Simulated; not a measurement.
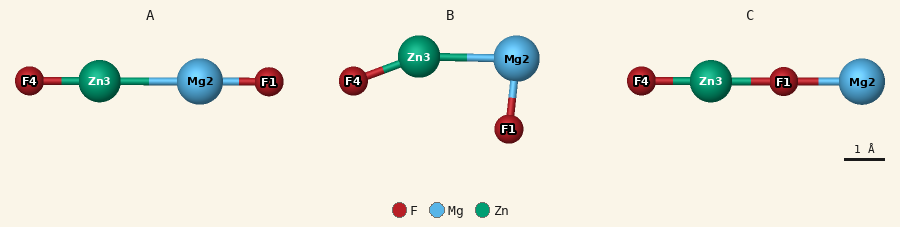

3 geometries from one relaxation of MgZnF₂, in shuffled order. The picture is a ball-and-stick view, seen face on.

Theory: RKS PBE0-D4/def2-TZVP. (force threshold 0.005 eV/Å; at most 200 steps)

Q: Put them in the order of the run, from the start to the converged end.

A: C, B, A. They are steps 0, 27, 38, at +1.635 eV, +0.954 eV relative to the last. Over 36 accepted moves (38 points after the start) the energy falls by 1.635 eV. The largest force component goes from 0.46 to 0.00026 eV/Å. The line search rejected the trial steps at points 19, 23 of the run, counted from 0. The forces were under the threshold at step 5 (counted from 0), but the run went on from there. F1 moves most after the best rigid fit: 2.16 Å. Largest moves by element: F 2.16 Å, Mg 1.57 Å, Zn 0.29 Å. Near-neighbour distances that change, for instance: F1–Zn3 1.847 → 4.295 Å, Mg2–Zn3 3.826 → 2.541 Å, F1–Mg2 1.980 → 1.754 Å, Zn3–F4 1.759 → 1.776 Å. New bonds form, among them: Mg2–Zn3 (3.83 → 2.54 Å). Bonds break, among them: F1–Zn3 (1.85 → 4.29 Å).

Run time: the PBE0-D4/def2-TZVP run behind this (4 atoms in its input) took 1.8 min on 2 threads of Intel Xeon Platinum 8375C. Launch command: `dft run in.yaml --threads 2 --pin off --events-out ev --progress --plain --max-ram 4352MiB`. The host was shared with other jobs. The program was a development build.
